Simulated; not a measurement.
**Run report: La$_{2}$AsN, single-point calculation**

La$_{2}$AsN (4 atoms in the cell), computed with DFT, PBEsol, plane waves, PAW, no spin polarisation.

The structure was built on a prototype by a generator; it need not be a known phase. The geometry comes from this level: r2SCAN. It belongs to a series of runs on one base structure; here: drawn settings.

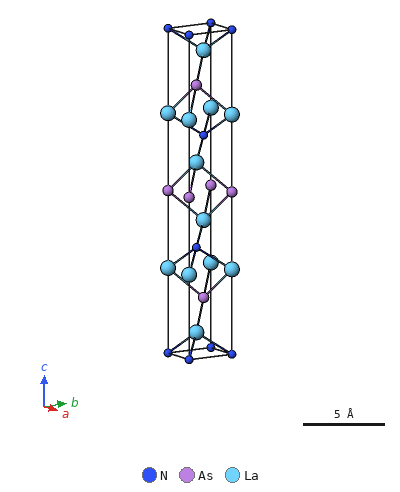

*The input geometry (ball-and-stick view of the cell 3 times as large as that of the calculation, set on its symmetry axes, seen slightly off an axis). An atom can appear more than once, as a periodic image.*

Near neighbours in the periodic cell (some may lie outside the picture): N has 6 La at 2.74 Å; As has 6 La at 3.02 Å; La has 3 As at 3.02 Å and 3 N at 2.74 Å.

## Input file
```yaml
crystal:
  lattice:
    - [2.0141631493, 1.1628776364, 6.7375920502]
    - [-2.0141631493, 1.1628776364, 6.7375920502]
    - [0.0, -2.3257552729, 6.7375920502]
  atoms:
    - { symbol: "N", position: [1.0, 0.0, 0.0] }
    - { symbol: As, position: [0.5, 0.5, 0.5] }
    - { symbol: La, position: [0.2616332903, 0.2616332903, 0.2616332903] }
    - { symbol: La, position: [0.7383667097, 0.7383667097, 0.7383667097] }
kpoints:
  mp_grid: { grid: [4, 4, 4] }
hamiltonian:
  xc: pbesol
scf:
  occupations: { method: fermi_dirac, width: 0.02 }
output:
  optics:
    e_range: [0, 30]
    de: 0.05
    sigma: 0.4
    scissors: 0
    scheme: gaussian
    drude_damping: 0.02
    bands: { spectra_wanted_up_to: 30 }
  write_density: true
  write_potential: true
  elf: true
  volumetric_format: npy
```

Hardware: 4 threads of Arm Neoverse V2, 24 GiB of memory available, shared host.

Launch command:
```bash
dft run input.yaml --threads 4 --pin off --max-ram 3686MiB --backend cpu --events-out ev --progress --plain --runs-dir out
```

## Output
```
basis.fft_grid_basis auto: the FFT boxes are laid along the combinations [[1, -1, 0], [0, 1, 0], [0, -1, 1]] of the cell's own vectors, 4.028, 7.128 and 4.028 Å long. The dense box has 27×48×27 points. Along the cell's own vectors, as sized, it would have 48×48×48, 3.16 times as many. Of the 12 symmetry operations that the crystal satisfies within crystal.symmetry.tolerance (time reversal apart; of a slab, those that keep its plane) the dense box along the cell's own vectors carries 12, and the one as laid loses 8 of those. basis.fft_grid_basis: typed keeps the cell's own vectors: state it where this run's energies or levels are differenced outside the engine with another run's, or held beside a run that keeps those vectors. Those combinations have planes normal to reciprocal vector 3, as the cell's own vectors have. Each planar average written beside output.write_density, output.write_potential has a row for each plane of the box: 27. The volumetric files lie along those combinations, not along the cell's own vectors: a cube or XSF file states them, and fields.json those of NumPy files.
Engine: dft, aarch64-unknown-linux-gnu
Pseudopotentials: kind: paw
Pseudopotential: N, paw, valence charge 5, recommended cutoff 420 eV (normal), N.paw
Pseudopotential: As, paw, valence charge 15, recommended cutoff 420 eV (normal), As.paw
Pseudopotential: La, paw, valence charge 11, recommended cutoff 420 eV (normal), La.paw
Functional definition: PBEsol
  exchange = pbesol_x
  correlation = pbesol_c
Crystal: 4 atoms, lattice volume = 94.686 Å³
Basis set: ecut = 420 eV, 1865 PW (Γ), FFT grids on a1−a2, a2, −a2+a3
Bands: 26, of which v1, the nominal top of the filled ones, is band 21 counted from 1 (20 counted from 0)
Symmetry: 12 space group operations
Space group: R-3m (ITA 166), of the structure as read, at distance tolerance 4.6e-5 Å
k-points: 13 of 64
Non-local potential: N, projectors of the file, l = 0: 2, l = 1: 2, l = 2: 1
Non-local potential: As, projectors of the file, l = 0: 2, l = 1: 2, l = 2: 3, l = 3: 1
Non-local potential: La, projectors of the file, l = 0: 3, l = 1: 2, l = 2: 2, l = 3: 3
PAW form: soft (Blöchl's): semilocal exchange-correlation on the pseudo side does not see the compensation charge
PAW frozen core: N, regenerated for the run's functional, and the local potential with it (the file was generated under x = pbe(κ = 0.804, μ = 0.2195149727645171), c = pbe(β = 0.06672455060314922))
PAW frozen core: As, regenerated for the run's functional, and the local potential with it (the file was generated under x = pbe(κ = 0.804, μ = 0.2195149727645171), c = pbe(β = 0.06672455060314922))
PAW frozen core: La, regenerated for the run's functional, and the local potential with it (the file was generated under x = pbe(κ = 0.804, μ = 0.2195149727645171), c = pbe(β = 0.06672455060314922))
PAW one-centre angular grid: N, 110 points (default); XC on 64 Gauss nodes
PAW one-centre angular grid: As, 590 points (default); XC on 64 Gauss nodes
PAW one-centre angular grid: La, 590 points (default); XC on 64 Gauss nodes
Initial density: superposition of atomic densities (neutral atoms: chi_scale 0, normalization atom), corrected by the library's trained network
Initial wavefunctions: pseudopotential atomic-orbital guess
Functional: x = pbesol(κ = 0.804, μ = 0.12345679012345678), c = pbesol(β = 0.046)
SCF iter   1: F=—  HF=-17519.212710 eV  |F-HF|=—  |Δ(HF+E_count)|=         —  Δρ=8.96e-3  dr2=1.04e-1  ethr=1.77e-3  ⟨swp⟩=7.0  Hψ=1506  notcnv=0
preconditioner: auto → Resta (q_TF=auto, 2.383 Å⁻¹)  ε∞=4.4  [insulator: Δε(μ)=0.269 eV  Ē_g=10.915 eV  σ=0.020 eV  W_gap=0.85  n_scr=28 (ndim 8)  ℏωp=20.2 eV  f_vac=0.000  D(μ)=1.39/eV (n_scr^D=2)  ε∞_Penn≈4.4]
SCF iter   2: F=—  HF=-17519.199254 eV  |F-HF|=—  |Δ(HF+E_count)|=   1.35e-2  Δρ=5.56e-3  dr2=3.87e-2  ethr=2.48e-4  ⟨swp⟩=3.1  Hψ=645  notcnv=0  defer=10
SCF iter   3: F=—  HF=-17519.193096 eV  |F-HF|=—  |Δ(HF+E_count)|=   6.16e-3  Δρ=9.86e-4  dr2=8.24e-4  ethr=9.22e-5  ⟨swp⟩=2.9  Hψ=516  notcnv=0  defer=10
SCF iter   4: F=—  HF=-17519.193148 eV  |F-HF|=—  |Δ(HF+E_count)|=   5.22e-5  Δρ=2.19e-4  dr2=5.02e-5  ethr=1.96e-6  ⟨swp⟩=2.8  Hψ=608  notcnv=0  defer=10
SCF iter   5: F=—  HF=-17519.193137 eV  |F-HF|=—  |Δ(HF+E_count)|=   1.09e-5  Δρ=7.44e-5  dr2=7.34e-6  ethr=1.20e-7  ⟨swp⟩=2.0  Hψ=600  notcnv=0  defer=10
SCF iter   6: F=—  HF=-17519.193141 eV  |F-HF|=—  |Δ(HF+E_count)|=   3.19e-6  Δρ=2.46e-5  dr2=5.79e-7  ethr=1.75e-8  ⟨swp⟩=2.0  Hψ=508  notcnv=0  defer=10
SCF iter   7: F=—  HF=-17519.193139 eV  |F-HF|=—  |Δ(HF+E_count)|=   1.27e-6  Δρ=8.21e-6  dr2=6.58e-8  ethr=1.38e-9  ⟨swp⟩=2.0  Hψ=610  notcnv=0  defer=10
SCF iter   8: F=—  HF=-17519.193139 eV  |F-HF|=—  |Δ(HF+E_count)|=   1.23e-8  Δρ=1.97e-6  dr2=4.06e-9  ethr=1.57e-10  ⟨swp⟩=3.0  Hψ=625  notcnv=0  defer=10
SCF iter   9: F=—  HF=-17519.193139 eV  |F-HF|=—  |Δ(HF+E_count)|=  9.46e-11  Δρ=4.93e-7  dr2=2.43e-10  ethr=9.67e-12  ⟨swp⟩=3.0  Hψ=600  notcnv=0  defer=10
SCF iter  10: F=-17519.193139 eV  HF=-17519.193139 eV  |F-HF|=0.00e0  |Δ(HF+E_count)|=  1.46e-11  Δρ=6.41e-8  dr2=5.53e-12  ethr=1.00e-12  ⟨swp⟩=7.9  Hψ=1206  notcnv=0
SCF 1 converged in 10 iterations: F = -17519.193139 eV  dr2 = 5.53e-12
  greatest PAW one-centre occupation: 0.999 electrons in one spin orbital (limit 2), on the As atom at site 1 (counted from 0), in its partial waves of l = 2
```

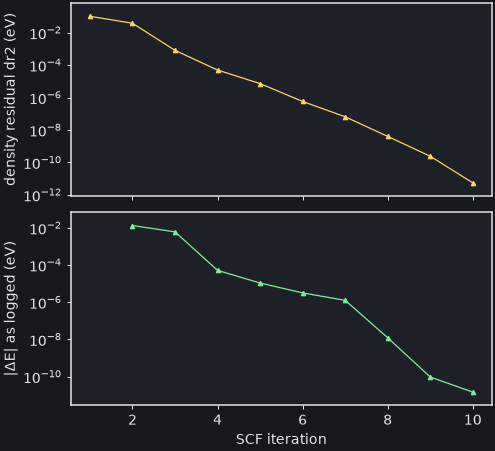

*Convergence of the self-consistent field: density residual dr2 and size of the energy change against the SCF iteration.*

The residual falls at every step.

```
NSCF: frozen V_eff on 13 k-points
Optics k sum: 0 of 13 k-points
Optics k sum: 1 of 13 k-points
Optics k sum: 2 of 13 k-points
Optics k sum: 3 of 13 k-points
Optics k sum: 4 of 13 k-points
Optics k sum: 5 of 13 k-points
Optics k sum: 6 of 13 k-points
Optics k sum: 7 of 13 k-points
Optics k sum: 8 of 13 k-points
Optics k sum: 9 of 13 k-points
Optics k sum: 10 of 13 k-points
Optics k sum: 11 of 13 k-points
Optics k sum: 12 of 13 k-points
Optics k sum: 13 of 13 k-points
Optics k sum: 0 of 13 k-points
Optics k sum: 1 of 13 k-points
Optics k sum: 2 of 13 k-points
Optics k sum: 3 of 13 k-points
Optics k sum: 4 of 13 k-points
Optics k sum: 5 of 13 k-points
Optics k sum: 6 of 13 k-points
Optics k sum: 7 of 13 k-points
Optics k sum: 8 of 13 k-points
Optics k sum: 9 of 13 k-points
Optics k sum: 10 of 13 k-points
Optics k sum: 11 of 13 k-points
Optics k sum: 12 of 13 k-points
Optics k sum: 13 of 13 k-points
Optics k sum: 0 of 13 k-points
Optics k sum: 1 of 13 k-points
Optics k sum: 2 of 13 k-points
Optics k sum: 3 of 13 k-points
Optics k sum: 4 of 13 k-points
Optics k sum: 5 of 13 k-points
Optics k sum: 6 of 13 k-points
Optics k sum: 7 of 13 k-points
Optics k sum: 8 of 13 k-points
Optics k sum: 9 of 13 k-points
Optics k sum: 10 of 13 k-points
Optics k sum: 11 of 13 k-points
Optics k sum: 12 of 13 k-points
Optics k sum: 13 of 13 k-points
Optics k sum: 0 of 13 k-points
Optics k sum: 1 of 13 k-points
Optics k sum: 2 of 13 k-points
Optics k sum: 3 of 13 k-points
Optics k sum: 4 of 13 k-points
Optics k sum: 5 of 13 k-points
Optics k sum: 6 of 13 k-points
Optics k sum: 7 of 13 k-points
Optics k sum: 8 of 13 k-points
Optics k sum: 9 of 13 k-points
Optics k sum: 10 of 13 k-points
Optics k sum: 11 of 13 k-points
Optics k sum: 12 of 13 k-points
Optics k sum: 13 of 13 k-points
output.optics: what the bands over the 96 summed would add to eps1, eps2 and the energy-loss function is held between a lower and an upper bound (7 Lanczos steps). eps1, eps2 and their loss function (loss_summed_bands) are given on every row as the summed bands alone make them. Along an axis, on a row where the two bounds hold the loss function to about 1 % of the greater of itself and 0.5 % of |1/eps|, its cell (loss_completed) is given, with the completed eps1 and eps2 that it is formed of (a cell that is left empty reads nan in the table and null in the record). The two bounds hold it so along every axis on all 600 rows up to 30.000 eV. The run works to bound the rows up to 30.000 eV and no higher ones: a peak of the loss function over that energy may be left empty with no warning. To have the run work for it, set output.optics.bands.spectra_wanted_up_to to a higher energy. perfect_screening_sum, loss_f_sum_n_eff and, beside carriers, perfect_screening_limit are those of loss_summed_bands: over the bounded function the two sums would run over rows that are not all bounded, and lack what the bands left out lay past the top of the energy grid. Bounded is said of the bands left out alone, which are those that the basis at basis.ecutwfc holds: it says nothing of that cutoff, of the k-point mesh, of what the sum inside its cells errs by (eps2_relative_error), of the factors of all_electron_strengths, nor of how far the SCF is converged. The bands left out are taken at the k-points, and what their mean over the points' cells stands off that by is in neither bound: the run's estimate of it, which the test of a row counts in, is 0.07 % of |eps| at the most among the values given; where the mean stood off by over 0.5 % the points' spread read 0.1 to 3 times that
SCF converged after 10 iterations
Free energy (F): -17519.193139 eV
Harris-Foulkes:  -17519.193139 eV  (|F-HF|=0.00e0)
Internal energy: -17519.191076 eV  (E = F + TS)
E sigma→0 (E₀):  -17519.192108 eV
Entropy (-TS):   -0.002064 eV (-0.516 meV/atom)
Fermi energy:    10.688489 eV
--- Per-component energies (eV) ---
  E_band       = -260.248261
  E_kinetic    = 613.190986
  E_local      = -2678.966894  (includes V_loc(G=0)·N_el)
  E_nonlocal   = -427.630565
  E_hartree    = 1300.514229
  E_xc         = -414.919174
  E_vxc        = -449.685389  (∫ρ·V_xc dr)
  E_paw        = -12572.888621  (= ΣΔE_a)
  E_vpaw       = 81.815046  (= ΣTr[D̂ρ^β])
  E_aug_tail   = 0.000092  (compensation charges beyond the density's cutoff)
  E_ewald      = -3339.824675
  E_core_change = 1.333546  (= ΣΔE_core)
  E_smearing   = -0.002064  (= −TS)
  E_closure    = -0.000000  (closes the sum)
  Σ components = -17519.193139   (vs F -17519.193139, Δ=0.00e0)
--- Band table (eV; the first three rows and the last of 13) ---
  k-point 0: bands = ["-23.1168", "-23.1168", "-23.1038", "-23.1038", "-23.1024", "-21.0824", "-20.9488", "-5.6822", "-4.5086", "-4.5086", "-4.4381", "-4.3941", "-4.3941", "-0.8758", "1.6982", "7.4849", "8.5977", "8.5977", "10.3866", "10.9212", "10.9212", "12.4165", "12.6513", "12.6513", "13.0386", "13.2801"]
  k-point 1: bands = ["-23.1187", "-23.1166", "-23.1039", "-23.1034", "-23.1020", "-21.0316", "-20.9331", "-5.4718", "-4.9544", "-4.8392", "-4.6181", "-4.4555", "-4.4475", "-0.6136", "1.7045", "8.1613", "8.7834", "8.8974", "9.5137", "9.8069", "10.4095", "11.8164", "12.8267", "13.2385", "13.2831", "13.3523"]
  k-point 2: bands = ["-23.1206", "-23.1164", "-23.1040", "-23.1029", "-23.1016", "-20.9632", "-20.9343", "-5.5529", "-5.2157", "-4.8402", "-4.7160", "-4.6454", "-4.5081", "-0.6342", "1.8349", "8.5503", "8.5847", "9.0961", "9.2892", "9.4707", "10.1497", "11.6753", "12.2530", "13.4732", "13.4894", "13.5214"]
  k-point 12: bands = ["-23.1168", "-23.1168", "-23.1038", "-23.1038", "-23.1024", "-21.0679", "-20.9639", "-5.4151", "-4.8279", "-4.5041", "-4.5041", "-4.3991", "-4.3991", "-0.6620", "1.6253", "8.4321", "8.6663", "8.7932", "8.7932", "10.3946", "10.3946", "12.1327", "12.9934", "12.9942", "12.9942", "13.3761"]
```

## File rho_z.tsv
```
# z_ang	rho[e/angstrom^3]
# format = dft-planar-average/11
# lattice	2.014163149	1.162877636	6.737592050
# lattice	-2.014163149	1.162877636	6.737592050
# lattice	0.000000000	-2.325755273	6.737592050
# sites	4
# site	7	2.014163149	1.162877636	6.737592050
# site	33	0.000000000	-0.000000000	10.106388075
# site	57	0.000000000	-0.000000000	5.288335130
# site	57	0.000000000	-0.000000000	14.924441020
0.000000	3.595920e-1
0.263989	3.602881e-1
0.527979	3.595073e-1
0.791968	3.537138e-1
1.055957	3.451538e-1
1.319947	3.392147e-1
1.583936	3.386515e-1
1.847925	3.441565e-1
2.111915	3.592551e-1
2.375904	3.947428e-1
2.639893	4.678992e-1
2.903883	5.876063e-1
3.167872	7.290468e-1
3.431862	8.291975e-1
3.695851	8.291975e-1
3.959840	7.290468e-1
4.223830	5.876063e-1
4.487819	4.678992e-1
4.751808	3.947428e-1
5.015798	3.592551e-1
5.279787	3.441565e-1
5.543776	3.386515e-1
5.807766	3.392147e-1
6.071755	3.451538e-1
6.335744	3.537138e-1
6.599734	3.595073e-1
6.863723	3.602881e-1
```

## File optics_head.txt
```
# E[eV]	eps2_interband_xx	eps2_interband_yy	eps2_interband_zz	eps2_interband_xy	eps2_interband_xz	eps2_interband_yz	eps1_interband_xx	eps1_interband_yy	eps1_interband_zz	eps1_interband_xy	eps1_interband_xz	eps1_interband_yz	eps2_xx	eps2_yy	eps2_zz	eps2_xy	eps2_xz	eps2_yz	eps1_xx	eps1_yy	eps1_zz	eps1
# format = dft-optics/6
# intraband_term = drude
# n_periodic_directions = 3
# eps1_interband_at_0(xx yy zz xy xz yz) = 36.294453 36.294453 23.717244 0.000000 0.000000 0.000000
# eps1_interband_at_0_completed(xx yy zz) = 36.313669 36.313669 23.736541
# k_sum = mesh_cells
# eps2_relative_error = 0.0008
# drude_weight_relative_error = 0.0410
# eps1_interband_at_0_relative_error = 0.0204
# f_sum_interband_n_eff(xx yy zz) = 31.427970 31.427970 31.529370
# f_sum_interband_n_eff_momentum_only(xx yy zz) = 29.143883 29.143883 29.193173
# fermi_ev = 10.771909
# fermi_mp_grid = 4 4 4
# fermi_mp_shift = 0 0 0
# occupation_method = fermi_dirac
# smearing_width_ev = 2e-2
# drude_damping_ev = 2e-2
# drude_plasma_energy_squared_ev2(xx yy zz xy xz yz) = 2.656210 2.656210 1.352195 0.000000 0.000000 0.000000
# drude_plasma_energy_ev(xx yy zz) = 1.629788 1.629788 1.162839
# f_sum_intraband_n_eff(xx yy zz) = 0.182403 0.182403 0.092856
# unresolved_interband_energy_squared_ev2(xx yy zz xy xz yz) = 0.000000 0.000000 0.000000 0.000000 0.000000 0.000000
# f_sum_unresolved_interband_n_eff(xx yy zz) = 0.000000 0.000000 0.000000
# f_sum_n_eff(xx yy zz) = 31.610374 31.610374 31.622225 of n_electrons = 42.000000
# loss_f_sum_n_eff(xx yy zz) = 31.610192 31.610192 31.620123
# perfect_screening_sum(xx yy zz) = 1.000000 1.000000 1.000000
# perfect_screening_sum_on_rows(xx yy zz) = 0.999991 0.999991 1.000107
# perfect_screening_limit(xx yy zz) = 1.000000 1.000000 1.000000
# the maxima of the summed bands' own loss function (the loss_summed_bands columns) are measured between the rows too: peak_sampling_summed_bands says what part of their heights the rows count for, and missed_extrema_summed_bands lists those of which they count for under four fifths, the half width
# peak_sampling_summed_bands_xx(least_part_sampled least_sampled_at_ev n_extrema n_missed) = 9.992735e-1 2.6697943974179124 13 0
# peak_sampling_summed_bands_yy(least_part_sampled least_sampled_at_ev n_extrema n_missed) = 9.992735e-1 2.669794397417915 13 0
# peak_sampling_summed_bands_zz(least_part_sampled least_sampled_at_ev n_extrema n_missed) = 9.268344e-1 0.24141788935357622 13 0
# peak_sampling_completed and missed_extrema_completed say the same of the loss function that is bounded in the bands left out (the loss_completed columns), of its maxima between two points that are bounded alone
# peak_sampling_completed_xx(least_part_sampled least_sampled_at_ev n_extrema n_missed) = 9.993126e-1 2.6692575335732767 14 0
# peak_sampling_completed_yy(least_part_sampled least_sampled_at_ev n_extrema n_missed) = 9.993126e-1 2.6692575335732793 14 0
# peak_sampling_completed_zz(least_part_sampled least_sampled_at_ev n_extrema n_missed) = 9.250615e-1 0.2413161078688544 13 0
# n_bands = 96
# n_bands_set_by = photon_energy
# the loss_summed_bands columns' heights are not shown to be converged in n_bands (drawn for output.optics.bands)
# valid_up_to_ev = 31.694887
# evaluated_top_ev = 73.850000
# all_electron_strengths = true
# band_completion = completed
# the eps1, eps2 and loss_summed_bands columns, and eps_inf_summed_bands or eps1_interband_at_0, are the summed bands' own on every row. eps_inf is eps_inf_completed where that is given along all three axes. loss_summed_bands is the loss function of that eps1 and eps2 (beside carriers the total's).
# response = whole
# tolerance = 0.01
# method = lanczos_chains
# lanczos_steps = 7
# chains_run = together
# ended_by = wanted_rows_settled
# boundable_up_to_ev = 31.694887
# wanted_up_to_ev = 30.000000
# the run works to bound the rows up to wanted_up_to_ev and no higher ones, so that a peak of the completed columns over that energy may read nan with no warning: a higher spectra_wanted_up_to under output.optics.bands (a deck at auto types it in the place of auto) has the run work for it too
# change_inside_cells = 0.0007 (estimated)
# the bands left out are taken at the k-points, and what their mean over the points' cells stands off that by is in neither bound: this much, as a part of |eps| at the most among the values given, which the test of a row counts in (under method = linear_solves it holds an estimate of how far a sum a
# bound_at_0(xx yy zz) = bounded bounded bounded
# rows_by_bound_xx(bounded bounds_too_wide limited_by_band_error limited_by_mesh_spread above_boundable_range not_finite) = 600 0 0 0 0 0
# rows_by_bound_yy(bounded bounds_too_wide limited_by_band_error limited_by_mesh_spread above_boundable_range not_finite) = 600 0 0 0 0 0
# rows_by_bound_zz(bounded bounds_too_wide limited_by_band_error limited_by_mesh_spread above_boundable_range not_finite) = 600 0 0 0 0 0
# bounded_ranges_ev_xx = 0.050000-30.000000
# bounded_ranges_ev_yy = 0.050000-30.000000
# bounded_ranges_ev_zz = 0.050000-30.000000
```

## Summary

| quantity | value |
| --- | --- |
| outcome | converged |
| space group (tolerance 0.01 Å) | R-3m (166) |
| electrons treated | 42 |
| free energy | −17519.1931 eV |
| Fermi energy | 10.688 eV |
| band gap | none (metallic) |
| wall time | 75 s (CPU time 4.6 min) |
| peak memory | 0.88 GiB |

## Notes

Settings chosen away from the usual ones: drawn settings. Warnings of the run: the optical spectrum is taken on partly filled bands.
